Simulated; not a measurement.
# Dielectric response of MgSe (001) films, part 3 of 5

Aim: the electronic and static ε of rocksalt MgSe (001) from films of several thicknesses in a field.

Plane-wave DFT, PBE, built-in PAW (the session's first sound run).

So far. Step 8 (Response with the atoms relaxed, 6 atoms, units 3): The induced dipole is that of a conductor 8.58 Å thick. Step 9 (Relaxation, 10 atoms, units 5): The gap is 1.84 eV, with the valence edge 5.35 eV and the conduction edge 3.51 eV under the upper vacuum level.

## Step 10: Atoms held, 10 atoms, units 5, field 0.1 V/Å

input.yaml reads:

```yaml
crystal:
  lattice:
    - [3.86080303, 0.0, 0.0]
    - [0.0, 3.86080303, 0.0]
    - [0.0, 0.0, 28.92]
  atoms:
    - { symbol: Mg, position: [0.5, 0.5, 0.3141657855] }
    - { symbol: Se, position: [0.0, 0.0, 0.3050449352] }
    - { symbol: Mg, position: [0.0, 0.0, 0.401347355] }
    - { symbol: Se, position: [0.5, 0.5, 0.4053414065] }
    - { symbol: Mg, position: [0.5, 0.5, 0.5000000006] }
    - { symbol: Se, position: [0.0, 0.0, 0.4999999998] }
    - { symbol: Mg, position: [0.0, 0.0, 0.5986526539] }
    - { symbol: Se, position: [0.5, 0.5, 0.594658584] }
    - { symbol: Mg, position: [0.5, 0.5, 0.6858342161] }
    - { symbol: Se, position: [0.0, 0.0, 0.6949550635] }
kpoints:
  mp_grid: { grid: [8, 8, 1] }
hamiltonian:
  xc: pbe
scf:
  occupations: { method: fixed }
  convergence: { dr2_threshold: 1.0e-10 }
efield:
  axis: 3
  dipole_correction: true
  ramp_position: 0.9681
  ramp_width: 0.0638
  amplitude: 0.1
output:
  write_potential: true
  write_density: true
  volumetric_format: npy
```

Started as:

```
$ dft run input.yaml --threads 4 --pin off --max-ram 8192MiB --backend cpu --events-out ev --progress --plain --runs-dir out
```

Numbers of over 12 decimals in the logs are rounded to 6 here.

Output:

```text
[...]
Crystal: 10 atoms, lattice volume = 431.076 Å³
Basis set: ecut = 420 eV, 8497 PW (Γ)
Bands: 78, of which v1, the nominal top of the filled ones, is band 65 counted from 1 (64 counted from 0)
Symmetry: 8 space group operations
k-points: 15 of 64
[...]
k-point 0: bands = [... 61 lower, 0.4350, 0.4502, 0.7698, 0.7698, 2.9375, 3.2360, 3.4452, 4.2102, ... 9 higher]
  k-point 1: bands = [... 61 lower, 0.4086, 0.4709, 0.6937, 0.7776, 3.4718, 3.7937, 3.9202, 4.5168, ... 9 higher]
  k-point 2: bands = [... 61 lower, 0.3750, 0.4347, 0.5498, 0.7706, 4.1813, 4.4212, 4.6834, 4.9796, ... 9 higher]
  k-point 14: bands = [... 61 lower, -1.1227, -1.0725, -0.3273, -0.1001, 2.5935, 3.0163, 3.2735, 4.2941, ... 9 higher]
[key lines of the parts left out:]
SCF converged after 12 iterations
Free energy (F): -36976.253466 eV
Fermi energy:    0.777578 eV
Dipole field:    D = 0.042576 V/Å  (p = 0.101429 e·Å, saw-weighted, corrected)
```

The job ended after 24 s (4 threads of Arm Neoverse V1, shared host; peak memory 1.2 GiB).

The dipole is 0.101 e·Å, and the gap on the mesh 1.816 eV.

## Step 11: Single point, 10 atoms, units 5, field -0.1 V/Å

Changes to input.yaml since step 10:

```diff
@@ -28,3 +28,3 @@
   ramp_width: 0.0638
-  amplitude: 0.1
+  amplitude: -0.1
 output:
```

Output:

```text
[...]
Crystal: 10 atoms, lattice volume = 431.076 Å³
Basis set: ecut = 420 eV, 8497 PW (Γ)
Bands: 78, of which v1, the nominal top of the filled ones, is band 65 counted from 1 (64 counted from 0)
Symmetry: 8 space group operations
k-points: 15 of 64
[...]
k-point 0: bands = [... 61 lower, 0.4350, 0.4502, 0.7698, 0.7698, 2.9375, 3.2360, 3.4452, 4.2102, ... 9 higher]
  k-point 1: bands = [... 61 lower, 0.4086, 0.4709, 0.6937, 0.7776, 3.4718, 3.7937, 3.9202, 4.5168, ... 9 higher]
  k-point 2: bands = [... 61 lower, 0.3750, 0.4347, 0.5498, 0.7706, 4.1813, 4.4212, 4.6834, 4.9796, ... 9 higher]
  k-point 14: bands = [... 61 lower, -1.1227, -1.0725, -0.3273, -0.1001, 2.5935, 3.0163, 3.2735, 4.2941, ... 9 higher]
[key lines of the parts left out:]
SCF converged after 12 iterations
Free energy (F): -36976.253466 eV
Fermi energy:    0.777579 eV
Dipole field:    D = -0.042576 V/Å  (p = -0.101428 e·Å, saw-weighted, corrected)
```

It took 24 s on 4 threads; peak memory 1.2 GiB.

The dipole is -0.101 e·Å, and the gap on the mesh 1.816 eV.

## Step 12: Response with the atoms held, 10 atoms, units 5

This step: plane-wave DFT, PBE, built-in PAW; response to a field along the normal, atoms held.

Local field over the applied field, running mean. From the potentials at -0.1 and 0.1 V/Å; running mean over 2.73 Å, taken twice. Local field over applied field against z:

| z (Å) | local field over applied field |
| --- | --- |
| 4 | 0.995 |
| 6 | 0.865 |
| 8 | 0.390 |
| 10 | 0.141 |
| 12 | 0.150 |
| 14 | 0.148 |
| 16 | 0.150 |
| 18 | 0.142 |
| 20 | 0.217 |
| 22 | 0.672 |
| 24 | 0.973 |

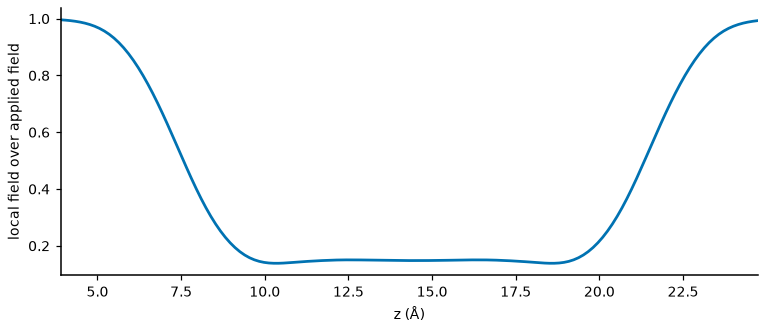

Local field over applied field, plotted against z.

The induced dipole is that of a conductor 12.31 Å thick.

## Step 13: Relaxing in the field, 10 atoms, units 5, field 0.05 V/Å

This step: plane-wave DFT, PBE, built-in PAW.

The same pair of relaxations in the field for this thickness.

Changes to input.yaml since step 11:

```diff
@@ -26,5 +26,8 @@
   dipole_correction: true
-  ramp_position: 0.9681
-  ramp_width: 0.0638
-  amplitude: -0.1
+  ramp_position: 0.97
+  ramp_width: 0.06
+  amplitude: 0.05
+relax:
+  f_tol: 0.0006
+  max_steps: 70
 output:
```

Output:

```text
[...]
Crystal: 10 atoms, lattice volume = 431.076 Å³
Basis set: ecut = 420 eV, 8497 PW (Γ), exchange–correlation on 54×54×400 points (8 copies of the dense FFT grid, shifted against one another)
Bands: 78, of which v1, the nominal top of the filled ones, is band 65 counted from 1 (64 counted from 0)
Symmetry: 8 space group operations
k-points: 15 of 64
[...]
- { symbol: Se, position: [0, 0.0, 0.304878] }
    - { symbol: Mg, position: [0, 0.0, 0.401344] }
    - { symbol: Se, position: [0.5, 0.5, 0.405262] }
    - { symbol: Mg, position: [0.5, 0.5, 0.500061] }
    - { symbol: Se, position: [0, 0.0, 0.499925] }
    - { symbol: Mg, position: [0, 0.0, 0.598782] }
    - { symbol: Se, position: [0.5, 0.5, 0.594682] }
    - { symbol: Mg, position: [0.5, 0.5, 0.685964] }
    - { symbol: Se, position: [0, 0.0, 0.694950] }
[key lines of the parts left out:]
SCF converged after 6 iterations
Free energy (F): -36976.249860 eV
Fermi energy:    0.770150 eV
Dipole field:    D = 0.023799 V/Å  (p = 0.056697 e·Å, saw-weighted, corrected)
```

Elapsed: 55 s, on 4 threads; peak memory 1.1 GiB; 3.6 min of CPU time.

Hardly anything moved in the relaxation; the energy changed by under 0.2 meV an atom.

The relaxation took 4 steps and lowered the energy by 1.6e-4 eV; the largest force on the free atoms ends at 1.9e-4 eV/Å.

The dipole is 0.0567 e·Å, and the gap on the mesh 1.835 eV.

## Step 14: Field on, atoms free, 10 atoms, units 5, field -0.05 V/Å

The opposite sign, again from the field-free geometry; the difference of the two cancels what relaxes without a field.

Changes to input.yaml since step 13:

```diff
@@ -28,3 +28,3 @@
   ramp_width: 0.06
-  amplitude: 0.05
+  amplitude: -0.05
 relax:
```

Output:

```text
[...]
Crystal: 10 atoms, lattice volume = 431.076 Å³
Basis set: ecut = 420 eV, 8497 PW (Γ), exchange–correlation on 54×54×400 points (8 copies of the dense FFT grid, shifted against one another)
Bands: 78, of which v1, the nominal top of the filled ones, is band 65 counted from 1 (64 counted from 0)
Symmetry: 8 space group operations
k-points: 15 of 64
[...]
- { symbol: Se, position: [0, 0.0, 0.305050] }
    - { symbol: Mg, position: [0, 0.0, 0.401218] }
    - { symbol: Se, position: [0.5, 0.5, 0.405318] }
    - { symbol: Mg, position: [0.5, 0.5, 0.499939] }
    - { symbol: Se, position: [0, 0.0, 0.500075] }
    - { symbol: Mg, position: [0, 0.0, 0.598656] }
    - { symbol: Se, position: [0.5, 0.5, 0.594738] }
    - { symbol: Mg, position: [0.5, 0.5, 0.685847] }
    - { symbol: Se, position: [0, 0.0, 0.695122] }
[key lines of the parts left out:]
SCF converged after 6 iterations
Free energy (F): -36976.249860 eV
Fermi energy:    0.770150 eV
Dipole field:    D = -0.023799 V/Å  (p = -0.056696 e·Å, saw-weighted, corrected)
```

It took 53 s on 4 threads; peak memory 1.1 GiB; 3.5 min of CPU time.

Hardly anything moved in the relaxation; the energy changed by under 0.2 meV an atom.

The relaxation took 4 steps and lowered the energy by 1.6e-4 eV; the largest force on the free atoms ends at 1.9e-4 eV/Å.

The dipole is -0.0567 e·Å, and the gap on the mesh 1.835 eV.

## Step 15: Response with the atoms relaxed, 10 atoms, units 5

This step: plane-wave DFT, PBE, built-in PAW; response to a field along the normal, atoms relaxed.

Local field over the applied field, running mean. From the potentials at -0.05 and 0.05 V/Å; running mean over 2.73 Å, taken twice. The local field over applied field by z:

| z (Å) | local field over applied field |
| --- | --- |
| 4 | 0.995 |
| 6 | 0.843 |
| 8 | 0.357 |
| 10 | 0.0301 |
| 12 | 0.0202 |
| 14 | 0.0765 |
| 16 | 0.0482 |
| 18 | -0.00339 |
| 20 | 0.158 |
| 22 | 0.640 |
| 24 | 0.968 |

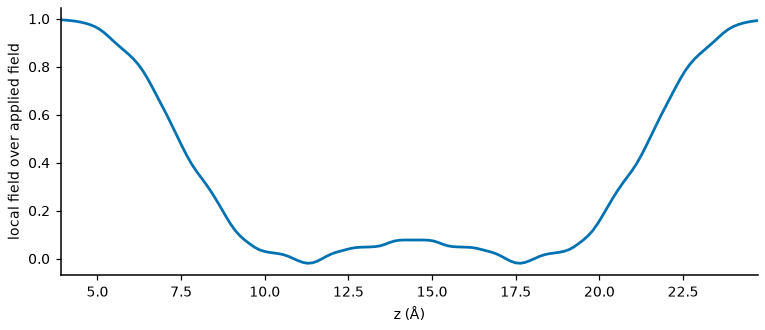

Local field over applied field against z.

The induced dipole is that of a conductor 13.77 Å thick.

## Step 16: Relaxing the slab, 16 atoms, units 8

This step: plane-wave DFT, PBE, built-in PAW.

System of this step: MgSe (001), 8 units. The cell holds 16 atoms: 8 Mg and 8 Se. Cell: a = 3.861 Å, b = 3.861 Å, c = 37.110 Å, α = 90.0°, β = 90.0°, γ = 90.0°. It derives from MgSe (rocksalt MgSe). Vacuum lies along c.

The next thickness, treated alike, so that differences show the interior and the faces cancel.

input.yaml reads:

```yaml
crystal:
  lattice:
    - [3.86080303, 0.0, 0.0]
    - [0.0, 3.86080303, 0.0]
    - [0.0, 0.0, 37.11]
  atoms:
    - { symbol: Mg, position: [0.5, 0.5, 0.2425222312] }
    - { symbol: Se, position: [0.0, 0.0, 0.2425222312] }
    - { symbol: Mg, position: [0.0, 0.0, 0.316087308] }
    - { symbol: Se, position: [0.5, 0.5, 0.316087308] }
    - { symbol: Mg, position: [0.5, 0.5, 0.3896523848] }
    - { symbol: Se, position: [0.0, 0.0, 0.3896523848] }
    - { symbol: Mg, position: [0.0, 0.0, 0.4632174616] }
    - { symbol: Se, position: [0.5, 0.5, 0.4632174616] }
    - { symbol: Mg, position: [0.5, 0.5, 0.5367825384] }
    - { symbol: Se, position: [0.0, 0.0, 0.5367825384] }
    - { symbol: Mg, position: [0.0, 0.0, 0.6103476152] }
    - { symbol: Se, position: [0.5, 0.5, 0.6103476152] }
    - { symbol: Mg, position: [0.5, 0.5, 0.683912692] }
    - { symbol: Se, position: [0.0, 0.0, 0.683912692] }
    - { symbol: Mg, position: [0.0, 0.0, 0.7574777688] }
    - { symbol: Se, position: [0.5, 0.5, 0.7574777688] }
kpoints:
  mp_grid: { grid: [8, 8, 1] }
hamiltonian:
  xc: pbe
scf:
  occupations: { method: fixed }
  convergence: { dr2_threshold: 1.0e-09 }
efield:
  axis: 3
  dipole_correction: true
  ramp_position: 0.97
  ramp_width: 0.06
relax:
  f_tol: 0.003
  max_steps: 100
output:
  eigenvalues: true
  dos: { projected: true, e_range: [-7, 7] }
  write_potential: true
  write_density: true
  volumetric_format: npy
checkpoint:
  write: rel8.run
  compress: false
  write_wavefunctions: false
```

Output:

```text
[...]
Crystal: 16 atoms, lattice volume = 553.154 Å³
Basis set: ecut = 420 eV, 10901 PW (Γ), exchange–correlation on 54×54×500 points (8 copies of the dense FFT grid, shifted against one another)
Bands: 125, of which v1, the nominal top of the filled ones, is band 104 counted from 1 (103 counted from 0)
Symmetry: 8 space group operations
k-points: 15 of 64
[...]
- { symbol: Mg, position: [0.500000, 0.500000, 0.537925] }
    - { symbol: Se, position: [0, 0.0, 0.536978] }
    - { symbol: Mg, position: [0, 0.0, 0.610808] }
    - { symbol: Se, position: [0.500000, 0.500000, 0.612432] }
    - { symbol: Mg, position: [0.500000, 0.500000, 0.689262] }
    - { symbol: Se, position: [0, 0.0, 0.685434] }
    - { symbol: Mg, position: [0, 0.0, 0.756516] }
    - { symbol: Se, position: [0.500000, 0.500000, 0.763977] }
[key lines of the parts left out:]
SCF converged after 7 iterations
Free energy (F): -59162.340193 eV
Fermi energy:    2.333383 eV
Dipole field:    D = -0.000001 V/Å  (p = -0.000004 e·Å, saw-weighted, corrected)
Work function:   Φ+ = 5.2822 eV   Φ− = 5.2822 eV
```

Run time: 3.9 min. Hardware: 4 threads; peak memory 1.9 GiB.

Step by step:

| step | energy less that of the first step (eV) | largest force component (eV/Å) |
| --- | --- | --- |
| 1 | 0.0000 | 0.5775 |
| 2 | -0.1485 | 0.1929 |
| 3 | -0.1714 | 0.0520 |
| 4 | -0.1748 | 0.0047 |
| 5 | -0.1749 | 0.0010 |

The run keeps the 8 symmetry operations that it works with, so distortions that break them were not tested.

The atoms that moved most (Å):

| atom | dx | dy | dz | length |
| --- | --- | --- | --- | --- |
| Se16 | 0.000 | 0.000 | 0.241 | 0.241 |
| Se2 | 0.000 | 0.000 | -0.241 | 0.241 |
| Mg3 | 0.000 | 0.000 | -0.199 | 0.199 |
| Mg13 | 0.000 | 0.000 | 0.199 | 0.199 |
| Se12 | 0.000 | 0.000 | 0.077 | 0.077 |
| Se6 | 0.000 | 0.000 | -0.077 | 0.077 |
| Se14 | 0.000 | 0.000 | 0.056 | 0.056 |
| Se4 | 0.000 | 0.000 | -0.056 | 0.056 |

Running mean over 2.73 Å of the planar mean; the ramp of the sawtooth is left out. Electron's electrostatic potential energy less the highest filled level against z:

| z (Å) | electron's electrostatic potential energy less the highest filled level (eV) |
| --- | --- |
| 5.0 | 5.27 |
| 7.5 | 1.50 |
| 10.0 | -3.05 |
| 12.5 | -2.44 |
| 15.0 | -2.64 |
| 17.5 | -2.66 |
| 20.0 | -2.69 |
| 22.5 | -2.66 |
| 25.0 | -2.64 |
| 27.5 | -2.78 |
| 30.0 | 3.25 |
| 32.5 | 5.28 |

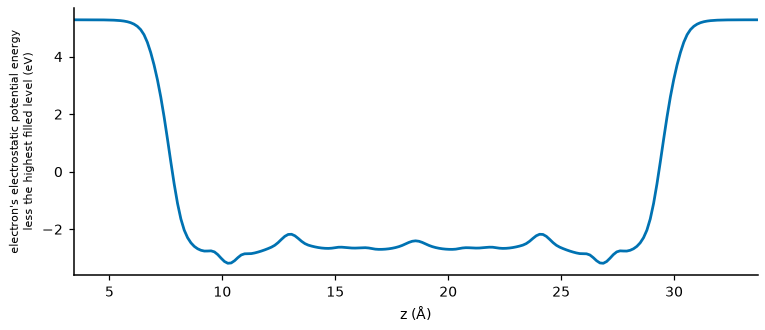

Electron's electrostatic potential energy less the highest filled level against z.

The relaxation took 5 steps and lowered the energy by 0.17 eV; the largest force on the free atoms ends at 0.0010 eV/Å.

The gap is 1.84 eV, with the valence edge 5.28 eV and the conduction edge 3.44 eV under the upper vacuum level.

## Step 17: Single point, 16 atoms, units 8, field 0.1 V/Å

input.yaml reads:

```yaml
crystal:
  lattice:
    - [3.86080303, 0.0, 0.0]
    - [0.0, 3.86080303, 0.0]
    - [0.0, 0.0, 37.11]
  atoms:
    - { symbol: Mg, position: [0.5, 0.5, 0.2434836532] }
    - { symbol: Se, position: [0.0, 0.0, 0.2360227429] }
    - { symbol: Mg, position: [0.0, 0.0, 0.3107377304] }
    - { symbol: Se, position: [0.5, 0.5, 0.3145662343] }
    - { symbol: Mg, position: [0.5, 0.5, 0.3891918608] }
    - { symbol: Se, position: [0.0, 0.0, 0.3875678988] }
    - { symbol: Mg, position: [0.0, 0.0, 0.462075009] }
    - { symbol: Se, position: [0.5, 0.5, 0.4630216966] }
    - { symbol: Mg, position: [0.5, 0.5, 0.5379249879] }
    - { symbol: Se, position: [0.0, 0.0, 0.536978309] }
    - { symbol: Mg, position: [0.0, 0.0, 0.610808137] }
    - { symbol: Se, position: [0.5, 0.5, 0.6124321043] }
    - { symbol: Mg, position: [0.5, 0.5, 0.689262266] }
    - { symbol: Se, position: [0.0, 0.0, 0.6854337669] }
    - { symbol: Mg, position: [0.0, 0.0, 0.7565163457] }
    - { symbol: Se, position: [0.5, 0.5, 0.7639772573] }
kpoints:
  mp_grid: { grid: [8, 8, 1] }
hamiltonian:
  xc: pbe
scf:
  occupations: { method: fixed }
  convergence: { dr2_threshold: 1.0e-10 }
efield:
  axis: 3
  dipole_correction: true
  ramp_position: 0.97
  ramp_width: 0.06
  amplitude: 0.1
output:
  write_potential: true
  write_density: true
  volumetric_format: npy
```

Output:

```text
[...]
Crystal: 16 atoms, lattice volume = 553.154 Å³
Basis set: ecut = 420 eV, 10901 PW (Γ)
Bands: 125, of which v1, the nominal top of the filled ones, is band 104 counted from 1 (103 counted from 0)
Symmetry: 8 space group operations
k-points: 15 of 64
[...]
k-point 0: bands = [... 100 lower, 2.1460, 2.1884, 2.3565, 2.3565, 4.3396, 4.5488, 4.8142, 4.9150, ... 17 higher]
  k-point 1: bands = [... 100 lower, 2.1620, 2.1710, 2.3004, 2.3578, 4.8409, 5.0957, 5.2979, 5.4926, ... 17 higher]
  k-point 2: bands = [... 100 lower, 2.0210, 2.0361, 2.1799, 2.3328, 5.5744, 5.7803, 5.9721, 6.1826, ... 17 higher]
  k-point 14: bands = [... 100 lower, 0.5536, 0.5797, 1.1274, 1.3984, 4.0684, 4.2653, 4.6669, 4.6712, ... 17 higher]
[key lines of the parts left out:]
SCF converged after 13 iterations
Free energy (F): -59162.348395 eV
Fermi energy:    2.357849 eV
Dipole field:    D = 0.052179 V/Å  (p = 0.159508 e·Å, saw-weighted, corrected)
```

Run time: 64 s. Hardware: 4 threads; peak memory 2.1 GiB; 4.3 min of CPU time.

The dipole is 0.160 e·Å, and the gap on the mesh 1.711 eV.

## Step 18: Single point, 16 atoms, units 8, field -0.1 V/Å

Changes to input.yaml since step 17:

```diff
@@ -34,3 +34,3 @@
   ramp_width: 0.06
-  amplitude: 0.1
+  amplitude: -0.1
 output:
```

Output:

```text
[...]
Crystal: 16 atoms, lattice volume = 553.154 Å³
Basis set: ecut = 420 eV, 10901 PW (Γ)
Bands: 125, of which v1, the nominal top of the filled ones, is band 104 counted from 1 (103 counted from 0)
Symmetry: 8 space group operations
k-points: 15 of 64
[...]
k-point 0: bands = [... 100 lower, 2.1460, 2.1884, 2.3565, 2.3565, 4.3396, 4.5488, 4.8142, 4.9150, ... 17 higher]
  k-point 1: bands = [... 100 lower, 2.1620, 2.1710, 2.3004, 2.3579, 4.8409, 5.0957, 5.2979, 5.4926, ... 17 higher]
  k-point 2: bands = [... 100 lower, 2.0210, 2.0361, 2.1799, 2.3328, 5.5744, 5.7803, 5.9721, 6.1826, ... 17 higher]
  k-point 14: bands = [... 100 lower, 0.5536, 0.5797, 1.1273, 1.3984, 4.0685, 4.2653, 4.6668, 4.6712, ... 17 higher]
[key lines of the parts left out:]
SCF converged after 13 iterations
Free energy (F): -59162.348395 eV
Fermi energy:    2.357851 eV
Dipole field:    D = -0.052178 V/Å  (p = -0.159505 e·Å, saw-weighted, corrected)
```

Elapsed: 64 s, on 4 threads; peak memory 2.1 GiB.

The dipole is -0.160 e·Å, and the gap on the mesh 1.711 eV.

## Step 19: Response with the atoms held, 16 atoms, units 8

This step: plane-wave DFT, PBE, built-in PAW; response to a field along the normal, atoms held.

Local field over the applied field, running mean. From the potentials at -0.1 and 0.1 V/Å; running mean over 2.73 Å, taken twice. Local field over applied field against z:

| z (Å) | local field over applied field |
| --- | --- |
| 4 | 0.995 |
| 6 | 0.856 |
| 8 | 0.376 |
| 10 | 0.141 |
| 12 | 0.150 |
| 14 | 0.150 |
| 16 | 0.150 |
| 18 | 0.151 |
| 20 | 0.151 |
| 22 | 0.149 |
| 24 | 0.151 |
| 26 | 0.144 |
| 28 | 0.189 |
| 30 | 0.608 |
| 32 | 0.959 |

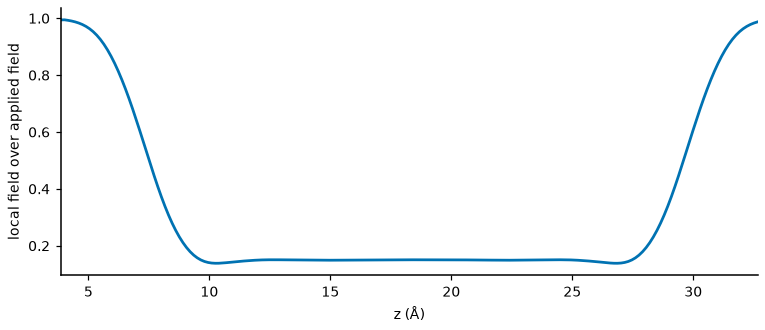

Local field over applied field, plotted against z.

The induced dipole is that of a conductor 19.36 Å thick.

## Step 20: Relaxing in the field, 16 atoms, units 8, field 0.05 V/Å

This step: plane-wave DFT, PBE, built-in PAW.

The same pair of relaxations in the field for this thickness.

Changes to input.yaml since step 18:

```diff
@@ -34,3 +34,6 @@
   ramp_width: 0.06
-  amplitude: -0.1
+  amplitude: 0.05
+relax:
+  f_tol: 0.0006
+  max_steps: 70
 output:
```

Output:

```text
[...]
Crystal: 16 atoms, lattice volume = 553.154 Å³
Basis set: ecut = 420 eV, 10901 PW (Γ), exchange–correlation on 54×54×500 points (8 copies of the dense FFT grid, shifted against one another)
Bands: 125, of which v1, the nominal top of the filled ones, is band 104 counted from 1 (103 counted from 0)
Symmetry: 8 space group operations
k-points: 15 of 64
[...]
- { symbol: Mg, position: [0.500000, 0.500000, 0.537985] }
    - { symbol: Se, position: [0, 0.0, 0.536952] }
    - { symbol: Mg, position: [0, 0.0, 0.610889] }
    - { symbol: Se, position: [0.500000, 0.500000, 0.612422] }
    - { symbol: Mg, position: [0.500000, 0.500000, 0.689375] }
    - { symbol: Se, position: [0, 0.0, 0.685467] }
    - { symbol: Mg, position: [0, 0.0, 0.756627] }
    - { symbol: Se, position: [0.500000, 0.500000, 0.763983] }
[key lines of the parts left out:]
SCF converged after 6 iterations
Free energy (F): -59162.342430 eV
Fermi energy:    2.333292 eV
Dipole field:    D = 0.029168 V/Å  (p = 0.089165 e·Å, saw-weighted, corrected)
```

Run time: 2.3 min. Hardware: 4 threads; peak memory 1.8 GiB; 9.2 min of CPU time.

The relaxation took 4 steps and lowered the energy by 2.4e-4 eV; the largest force on the free atoms ends at 2.1e-4 eV/Å.

The dipole is 0.0892 e·Å, and the gap on the mesh 1.827 eV.

(Continued in part 4 of 5.)

[Logs are printed without paths, hosts, clocks, repeated set-up lines and the standing remarks that a program may print on its own settings, such as how far it seeks lower states.]

[Hosts, paths, dates, database ids (printed as entryN), source tags and the programs' standing remarks are cut or masked in the printed files.]

[Maps of the electrostatic potential energy from the program leave out the sawtooth potential of an applied field or a dipole correction, so their vacuum need not be flat; planar profiles and work functions include it.]
